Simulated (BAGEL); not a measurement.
# CH5AlO (SMILES [CH3][AlH][OH]): B3LYP/aug-cc-pVDZ (density fitting with qzvpp-jkfit)

Aim: the energy change on altering one bond length of CH5AlO at B3LYP/aug-cc-pVDZ (density fitting with qzvpp-jkfit), from 2 runs. 

The results are computed with BAGEL 1.2.2.

27 further runs of the same task are left out: 2 that didn't finish, 25 set aside as unsound or not needed.

## 1. The system as given

CH5AlO has 8 atoms, charge 0, and is taken as a singlet. SMILES: `[CH3][AlH][OH]`. The shape is that of a PBE0-D4/def2-TZVP optimisation. This is one conformer, not always the lowest.

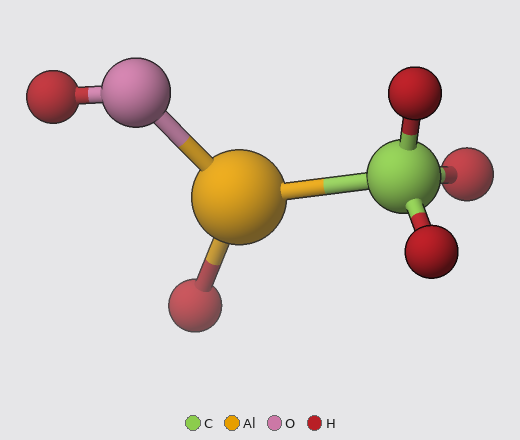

The structure, seen from a chosen angle (carbon green, aluminium amber, oxygen pink, hydrogen red).

## 2. The energy at B3LYP/aug-cc-pVDZ (density fitting with qzvpp-jkfit)

Input file input.json:

```json
{ "bagel": [

{
  "title": "molecule",
  "basis": "aug-cc-pvdz.json",
  "df_basis": "qzvpp-jkfit",
  "angstrom": "true",
  "geometry": [
    { "atom": "C", "xyz": [   -0.777900,    0.982200,   -0.070900 ] },
    { "atom": "Al", "xyz": [    0.579700,   -0.394200,   -0.239900 ] },
    { "atom": "O", "xyz": [    0.544600,   -1.676400,    0.876800 ] },
    { "atom": "H", "xyz": [   -0.325100,    1.954500,    0.149300 ] },
    { "atom": "H", "xyz": [   -1.491400,    0.755400,    0.724300 ] },
    { "atom": "H", "xyz": [   -1.335700,    1.105000,   -1.004800 ] },
    { "atom": "H", "xyz": [    1.716800,   -0.394500,   -1.350200 ] },
    { "atom": "H", "xyz": [    1.181200,   -2.389100,    0.859500 ] }
  ]
},
{ "title": "ks", "xc_func": "b3lyp" },
{ "title": "print", "file": "orbitals.molden", "orbitals": "true" }

]}
```

The basis set aug-cc-pVDZ is read from a file made from the Basis Set Exchange's data (not shown).

On the command line:

```sh
BAGEL_NUM_THREADS=1 BAGEL input.json > input.out
```

What it wrote:

```text
* using 1 threads per process

  ===============================================================
  ===============================================================

  *** Geometry ***

  { "atom" : "C", "xyz" : [     -1.470018,      1.856089,     -0.133982 ] },
  { "atom" : "Al", "xyz" : [      1.095474,     -0.744930,     -0.453345 ] },
  { "atom" : "O", "xyz" : [      1.029145,     -3.167937,      1.656912 ] },
  { "atom" : "H", "xyz" : [     -0.614350,      3.693470,      0.282136 ] },
  { "atom" : "H", "xyz" : [     -2.818338,      1.427499,      1.368729 ] },
  { "atom" : "H", "xyz" : [     -2.524107,      2.088147,     -1.898797 ] },
  { "atom" : "H", "xyz" : [      3.244282,     -0.745497,     -2.551508 ] },
  { "atom" : "H", "xyz" : [      2.232144,     -4.514745,      1.624220 ] },

  Number of auxiliary basis functions:      370

  Since a DF basis is specified, we compute 2- and 3-index integrals:
    o Being stored without compression. Storage requirement is 0.041 GB

  Number of basis functions:      118
  Number of electrons      :       32

    * METHOD: MOLECULE                             0.17

  *** Kohn-Sham DFT ***

    * Removing 13129 points whose weight is below 1.00e-10
    * Grid points: 106119

  === Nuclear Repulsion ===
    98.9765195895

       - DIIS with orbital gradients will be used.

  === KS iteration (b3lyp / aug-cc-pvdz.json) ===
      0       -338.77554853          0.07626457           0.40
      1       -320.97784139          0.12035455           0.39
      2       -309.62897938          0.17069745           0.40
      3       -343.97146417          0.10332614           0.40
      4       -357.06246842          0.04760190           0.41
      5       -357.99823825          0.04649517           0.41
      6       -358.63157945          0.02064049           0.42
      7       -358.66467392          0.01852764           0.41
      8       -358.85486230          0.00271671           0.42
      9       -358.85805797          0.00093781           0.41
     10       -358.85860445          0.00016165           0.40
     11       -358.85861817          0.00001578           0.40
     12       -358.85861830          0.00000305           0.41
     13       -358.85861830          0.00000158           0.41
     14       -358.85861831          0.00000035           0.40
     15       -358.85861831          0.00000017           0.41
     16       -358.85861831          0.00000003           0.40
     17       -358.85861831          0.00000001           0.41
    * SCF iteration converged.

    * Permanent dipole moment:
           (   -0.173143,    -0.007399,     0.173462) a.u.

    * METHOD: KS                                   8.03

    * METHOD: PRINT                                0.03

  ===============================================================
```

Wall time 8.4 s (1 thread of Arm Neoverse V1, shared host); peak memory 0.56 GiB.

## 3. The distorted shape

Input file input.json:

```json
{ "bagel" : [

{
  "title" : "molecule",
  "basis" : "aug-cc-pvdz.json",
  "df_basis" : "qzvpp-jkfit",
  "angstrom" : "true",
  "geometry" : [
    { "atom" : "C", "xyz" : [   -0.845830,    0.836333,   -0.103935 ] },
    { "atom" : "Al", "xyz" : [    0.511770,   -0.540067,   -0.272935 ] },
    { "atom" : "O", "xyz" : [    0.476670,   -1.822267,    0.843765 ] },
    { "atom" : "H", "xyz" : [   -0.325100,    1.954500,    0.149300 ] },
    { "atom" : "H", "xyz" : [   -1.559330,    0.609533,    0.691265 ] },
    { "atom" : "H", "xyz" : [   -1.403630,    0.959133,   -1.037835 ] },
    { "atom" : "H", "xyz" : [    1.648870,   -0.540367,   -1.383235 ] },
    { "atom" : "H", "xyz" : [    1.113270,   -2.534967,    0.826465 ] }
  ]
},
{
  "title" : "ks",
  "xc_func" : "b3lyp"
},
{
  "title" : "print",
  "file" : "orbitals.molden",
  "orbitals" : "true"
}

]}
```

The basis set aug-cc-pVDZ is read from a file made from the Basis Set Exchange's data (not shown).

On the command line:

```sh
BAGEL_NUM_THREADS=1 BAGEL input.json > input.out
```

What it wrote:

```text
* using 1 threads per process

  ===============================================================
  ===============================================================

  *** Geometry ***

  { "atom" : "C", "xyz" : [     -1.598387,      1.580440,     -0.196409 ] },
  { "atom" : "Al", "xyz" : [      0.967105,     -1.020579,     -0.515772 ] },
  { "atom" : "O", "xyz" : [      0.900776,     -3.443586,      1.594485 ] },
  { "atom" : "H", "xyz" : [     -0.614350,      3.693470,      0.282136 ] },
  { "atom" : "H", "xyz" : [     -2.946707,      1.151850,      1.306302 ] },
  { "atom" : "H", "xyz" : [     -2.652476,      1.812499,     -1.961224 ] },
  { "atom" : "H", "xyz" : [      3.115913,     -1.021146,     -2.613935 ] },
  { "atom" : "H", "xyz" : [      2.103775,     -4.790393,      1.561793 ] },

  Number of auxiliary basis functions:      370

  Since a DF basis is specified, we compute 2- and 3-index integrals:
    o Being stored without compression. Storage requirement is 0.041 GB

  Number of basis functions:      118
  Number of electrons      :       32

    * METHOD: MOLECULE                             0.18

  *** Kohn-Sham DFT ***

    * Removing 12908 points whose weight is below 1.00e-10
    * Grid points: 106340

  === Nuclear Repulsion ===
    98.3961861291

       - DIIS with orbital gradients will be used.

  === KS iteration (b3lyp / aug-cc-pvdz.json) ===
      0       -337.92221174          0.07639921           0.43
      1       -305.42336207          0.15561839           0.44
      2       -311.32385043          0.17138256           0.43
      3       -346.36782376          0.08171876           0.44
      4       -353.56127303          0.06011796           0.42
      5       -356.16896537          0.07818721           0.43
      6       -358.75427351          0.01336208           0.43
      7       -358.82732935          0.00606487           0.43
      8       -358.83668436          0.00425125           0.42
      9       -358.84748581          0.00076272           0.43
     10       -358.84760671          0.00060520           0.44
     11       -358.84781746          0.00006496           0.43
     12       -358.84781977          0.00001631           0.42
     13       -358.84781990          0.00000313           0.44
     14       -358.84781990          0.00000072           0.42
     15       -358.84781990          0.00000054           0.42
     16       -358.84781990          0.00000007           0.43
     17       -358.84781990          0.00000003           0.43
     18       -358.84781990          0.00000001           0.43
    * SCF iteration converged.

    * Permanent dipole moment:
           (   -0.156824,     0.034689,     0.181830) a.u.

    * METHOD: KS                                   8.89

    * METHOD: PRINT                                0.03

  ===============================================================
```

Run time: 9.3 s. Hardware: 1 thread of Arm Neoverse V1, shared host; peak memory 0.56 GiB.

## 4. Summary of results

At B3LYP/aug-cc-pVDZ (density fitting with qzvpp-jkfit):

| quantity | value |
| --- | --- |
| first shape: total energy | -358.85862 Eh |
| first shape: dipole moment | 0.62 D |
| first shape: HOMO energy | -7.81 eV |
| first shape: LUMO energy | -0.83 eV |
| first shape: HOMO–LUMO gap | 6.98 eV |
| distorted shape: total energy | -358.84782 Eh |
| distorted shape: dipole moment | 0.62 D |
| distorted shape: HOMO energy | -7.83 eV |
| distorted shape: LUMO energy | -0.86 eV |
| distorted shape: HOMO–LUMO gap | 6.98 eV |
| energy change with the C1–H4 bond stretched from 1.095 to 1.259 Å | 0.294 eV |

What this shows: With the C1–H4 bond stretched from 1.095 to 1.259 Å the energy rises by 0.29 eV (6.8 kcal/mol). The first shape isn't relaxed at this level, so the change isn't measured from a minimum.
